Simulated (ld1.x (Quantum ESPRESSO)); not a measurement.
**Tin: generating and testing an ultrasoft potential**

Do these settings give a usable potential? It is generated, then checked for transferability, scattering, ghosts and hardness.

Method: ld1.x (Quantum ESPRESSO) 7.5, PBE, scalar-relativistic.

## (1) Settings

Typed settings, in words:

| Quantity | Value |
| --- | --- |
| element | tin (Sn, Z = 50) |
| type | ultrasoft |
| frozen core | [Kr] |
| valence charge | 14 |
| reference configuration | 4d10 5s2 5p2 |
| partial waves | 5s (bound): rcut 1.60, rcutus 2.00 bohr; 5s channel at -0.1 Ry: rcut 1.60, rcutus 2.00 bohr; 5p (bound): rcut 1.60, rcutus 1.90 bohr; 5p channel at 2.3 Ry: rcut 1.60, rcutus 1.90 bohr; 4d (bound): rcut 1.20, rcutus 1.55 bohr; 4d channel at -0.7 Ry: rcut 1.20, rcutus 1.55 bohr |
| local potential | all-electron potential smoothed inside 1.80 bohr (lloc = -1) |
| core correction | a·sin(br)/r model core inside 1.05 bohr |
| augmentation charge | built from norm-conserving waves at rcut, not smoothed further |

The nodes and maxima of the atom's own shells, from an earlier all-electron run, set the scale for the radii.

All-electron outer shells of the reference configuration (PBE, scalar-relativistic, ld1.x):

```csv
shell,level (eV),outermost node (bohr),outermost maximum (bohr)
4s,-133.93,0.40,0.74
4p,-89.70,0.41,0.79
4d,-25.84,0.39,0.88
5s,-10.55,0.98,2.01
5p,-3.69,1.09,2.55
```

## (2) The generation run

Sn.in

```
 &input
   title='Sn', zed=50., rel=1, dft='PBE', iswitch=3,
   config='[Kr] 4d10 5s2 5p2',
   nld=3, rlderiv=2.20, eminld=-4.0, emaxld=5.0, deld=0.02
 /
 &inputp
   pseudotype=3, tm=.true., lloc=-1, rcloc=1.80,
   nlcc=.true., rcore=1.05,
   file_pseudopw='Sn.UPF', file_wfcaegen='ae.wfc', file_wfcncgen='nc.wfc', file_beta='beta', file_chi='chi', file_wfcusgen='us.wfc'
 /
6
5S  1  0   2.00   0.00  1.60  2.00  0.0
5S  1  0   0.00  -0.10  1.60  2.00  0.0
5P  2  1   2.00   0.00  1.60  1.90  0.0
5P  2  1   0.00   2.30  1.60  1.90  0.0
4D  3  2  10.00   0.00  1.20  1.55  0.0
4D  3  2   0.00  -0.70  1.20  1.55  0.0
 &test
   configts(1)='4d10 5s2 5p2'
 /
```

Run with:

```sh
ld1.x < Sn.in > Sn.out
```

Output in Sn.out (without the banner and most projector matrices):

```text
     Program LD1 v.7.5
     --------------------------- All-electron run ----------------------------

     Sn
     scalar relativistic calculation

     atomic number is 50.00
     dft =PBE   lsd =0 sic =0 latt =0  beta=0.20 tr2=1.0E-14
     Exchange-correlation= PBE
                           (   1   4   3   4   0   0   0)
     mesh =1243 r(mesh) = 100.78374 a.u. xmin = -7.00 dx = 0.01250
     1 Ry =  13.60569312 eV, c = 137.03599908

     n l     nl                  e(Ry)          e(Ha)          e(eV)
     1 0     1S 1( 2.00)     -2132.5094     -1066.2547    -29014.2686
     2 0     2S 1( 2.00)      -321.9321      -160.9660     -4380.1088
     2 1     2P 1( 6.00)      -288.9932      -144.4966     -3931.9523
     3 0     3S 1( 2.00)       -62.1247       -31.0624      -845.2497
     3 1     3P 1( 6.00)       -51.3616       -25.6808      -698.8107
     4 0     4S 1( 2.00)        -9.8437        -4.9218      -133.9301
     4 1     4P 1( 6.00)        -6.5928        -3.2964       -89.7001
     3 2     3D 1(10.00)       -34.7961       -17.3980      -473.4246
     4 2     4D 1(10.00)        -1.8991        -0.9496       -25.8391
     5 0     5S 1( 2.00)        -0.7753        -0.3877       -10.5488
     5 1     5P 1( 2.00)        -0.2715        -0.1358        -3.6941

     final scf error:  8.2E-15 reached in  31 iterations

     Etot =  -12354.410875 Ry,   -6177.205437 Ha, -168090.323077 eV

     Ekin =   12899.149735 Ry,    6449.574868 Ha,  175501.872843 eV
     Encl =  -29875.374000 Ry,  -14937.687000 Ha, -406475.170578 eV
     Eh   =    4951.344976 Ry,    2475.672488 Ha,   67366.480290 eV
     Exc  =    -329.531586 Ry,    -164.765793 Ha,   -4483.505633 eV

     normalization and overlap integrals

     s(1S/1S) =  1.000000  <r> =   0.0291  <r2> =    0.0011  r(max) =   0.0188
     s(2S/2S) =  1.000000  <r> =   0.1255  <r2> =    0.0186  r(max) =   0.1054
     s(2P/2P) =  1.000000  <r> =   0.1096  <r2> =    0.0147  r(max) =   0.0853
     s(3S/3S) =  1.000000  <r> =   0.3393  <r2> =    0.1317  r(max) =   0.3090
     s(3P/3P) =  1.000000  <r> =   0.3377  <r2> =    0.1323  r(max) =   0.3013
     s(4S/4S) =  1.000000  <r> =   0.8186  <r2> =    0.7582  r(max) =   0.7412
     s(4P/4P) =  1.000000  <r> =   0.8859  <r2> =    0.8969  r(max) =   0.7890
     s(3D/3D) =  1.000000  <r> =   0.3146  <r2> =    0.1175  r(max) =   0.2498
     s(4D/4D) =  1.000000  <r> =   1.0991  <r2> =    1.4383  r(max) =   0.8829
     s(5S/5S) =  1.000000  <r> =   2.3966  <r2> =    6.5684  r(max) =   2.0147
     s(5P/5P) =  1.000000  <r> =   3.2510  <r2> =   12.4120  r(max) =   2.5548

     ------------------------ End of All-electron run ------------------------

     --------------------- Generating US pseudopotential ---------------------

      Generating local potential from pseudized AE potential:
      Matching radius rcloc =   1.8000

      Local pseudo, rcloc= 1.800 Estimated cut-off energy=     7.70 Ry

      Computing core charge for nlcc:

       r > 1.05 : true rho core
       r < 1.05 : rho core = a sin(br)/r    a=  13.45  b=   2.45

      Integrated core pseudo-charge :   8.06

      Wfc   5S  rcut= 1.589  Using Troullier-Martins method
      Wfc-us  5S rcutus= 1.990  Estimated cut-off energy=    11.16 Ry

      Wfc   5S  rcut= 1.589  Using Troullier-Martins method
      Wfc-us  5S rcutus= 1.990  Estimated cut-off energy=    12.13 Ry

      Wfc   5P  rcut= 1.589  Using Troullier-Martins method
      Wfc-us  5P rcutus= 1.893  Estimated cut-off energy=    19.49 Ry

      Wfc   5P  rcut= 1.589  Using Troullier-Martins method
      Wfc-us  5P rcutus= 1.893  Estimated cut-off energy=    22.83 Ry

      Wfc   4D  rcut= 1.207  Using Troullier-Martins method
      Wfc-us  4D rcutus= 1.550  Estimated cut-off energy=    49.36 Ry

      Wfc   4D  rcut= 1.207  Using Troullier-Martins method
      Wfc-us  4D rcutus= 1.550  Estimated cut-off energy=    62.28 Ry

     ------------------- End of pseudopotential generation -------------------

     [... the all-electron block is printed once more ...]


     Computing logarithmic derivative in   2.21277
     Computing logarithmic derivative in   2.21277
     Computing the partial wave expansion
     R is outside the sphere for l=    0 j= 0.00
     R is outside the sphere for l=    0 j= 0.00
     R is outside the sphere for l=    1 j= 0.00
     R is outside the sphere for l=    1 j= 0.00
     R is outside the sphere for l=    2 j= 0.00
     R is outside the sphere for l=    2 j= 0.00

     ---------------------- Testing the pseudopotential ----------------------

     Sn
     scalar relativistic calculation

     atomic number is 50.00   valence charge is 14.00
     dft =PBE   lsd =0 sic =0 latt =0  beta=0.20 tr2=1.0E-14
     mesh =1243 r(mesh) = 100.78374 xmin = -7.00 dx = 0.01250

     n l     nl             e AE (Ry)        e PS (Ry)    De AE-PS (Ry)
     3 2     4D   1(10.00)       -1.89914       -1.89914        0.00000
     1 0     5S   1( 2.00)       -0.77532       -0.77533        0.00000
     2 1     5P   1( 2.00)       -0.27151       -0.27151       -0.00000

     eps = 4.3E-16  iter =  4

     Etot =  -12354.410875 Ry,   -6177.205437 Ha, -168090.323077 eV
     Etotps =  -151.251949 Ry,     -75.625975 Ha,   -2057.887608 eV

     Ekin =      58.977150 Ry,      29.488575 Ha,     802.425000 eV
     Encl =    -294.831332 Ry,    -147.415666 Ha,   -4011.384623 eV
     Ehrt =     119.826352 Ry,      59.913176 Ha,    1630.320567 eV
     Ecxc =     -35.390690 Ry,     -17.695345 Ha,    -481.514868 eV
     (Ecc =     -13.210999 Ry,      -6.605499 Ha,    -179.744793 eV)
     Epseu=       0.166571 Ry,       0.083286 Ha,       2.266315 eV

     ---------------------- End of pseudopotential test ----------------------
```

It took 2.3 s on 1 thread of Neoverse-N1, shared host. This counts the later configuration tests of the new file too.

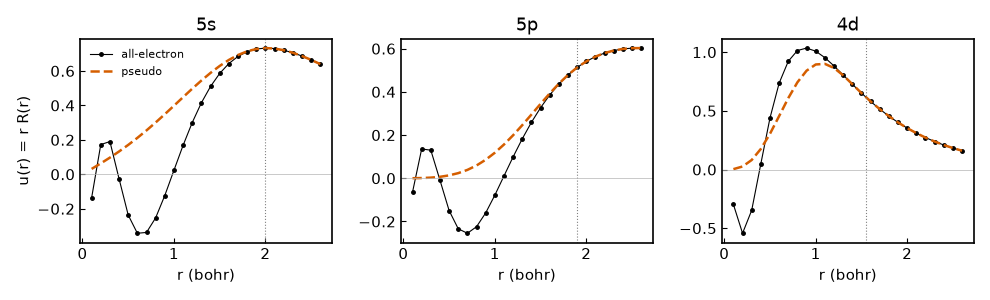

Bound waves of the atom and their pseudo partners (5s, 5p, 4d), with the matching radii dotted. The curves join 26 sampled radii, too few to resolve the innermost nodes.

(Continued in part 2 of 2.)
